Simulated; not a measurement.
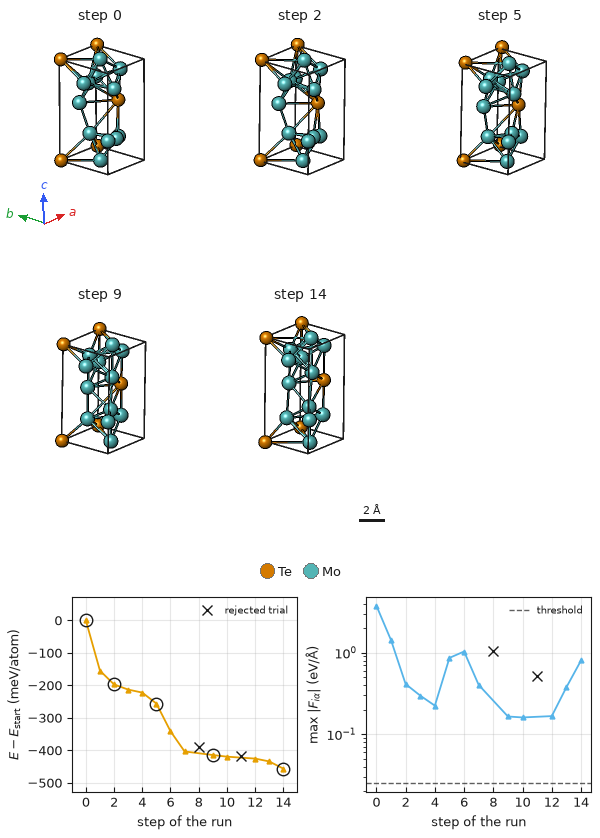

Frames of a relaxation of solid TeMo5 (a generated structure, set up in P1) (coarse preliminary run), marked on the history of the run. The picture is a ball-and-stick view of the cell of the calculation, seen from a free direction.

These are results of DFT PBE, scalar-relativistic, plane waves, PAW, not measurements. Settings: plane-wave cutoff 420 eV; k-point mesh 4 × 4 × 4; occupations gaussian; smearing width 0.2 eV; no spin polarisation; cell and atoms relaxed; force threshold 0.025 eV/Å; at most 60 steps.

### What happens along the run?

The run was cut off at its time limit before the relaxation converged, so the last structure is only a point on the way. The largest move relative to the cell is that of a Mo atom, 1.08 Å roughly along [0 2 1]. Largest moves by element: Mo 1.08 Å, Te 0.33 Å. The volume changes by −5.6 %, with a 4.787 → 4.771 Å (−0.3 %), b 4.974 → 4.540 Å (−8.7 %), c 8.860 → 9.175 Å (+3.6 %), α 87.5° → 89.4°, γ 92.3° → 90.2°. Near-neighbour distances that change, for instance: Mo–Mo 4.402 → 2.656 Å, Mo–Mo 4.307 → 2.618 Å, Mo–Mo 4.501 → 2.836 Å, Mo–Mo 4.507 → 3.102 Å. New bonds form: Mo–Mo (3.99 → 2.80 Å), Mo–Mo (4.31 → 2.62 Å), Mo–Mo (4.35 → 3.09 Å), Mo–Mo (4.40 → 2.66 Å). The space group stays P1 (No. 1). The energy falls by 456 meV per atom in 12 accepted moves (14 points after the start). Largest force component: 3.8 eV/Å at the start, 0.8 eV/Å at the end. The pressure goes from 12.07 to 1.34 GPa. The line search rejected the trial steps at points 8, 11 of the run. Cost: 9.7 min on 1 thread of Intel(R) Xeon(R) 6975P-C (Granite Rapids), with other jobs on the host, peak memory 0.89 GiB. From step 0 to 2: a Mo atom moves most (0.30 Å), volume +3.4 %, energy −197 meV per atom. From step 2 to 5: a Mo atom moves most (0.41 Å), volume −2.8 %, energy −58.8 meV per atom. From step 5 to 9: a Mo atom moves most (0.36 Å), volume −5.1 %, energy −158 meV per atom. From step 9 to 14: Mo atoms move most (0.26 Å), volume −1.1 %, energy −41.8 meV per atom.
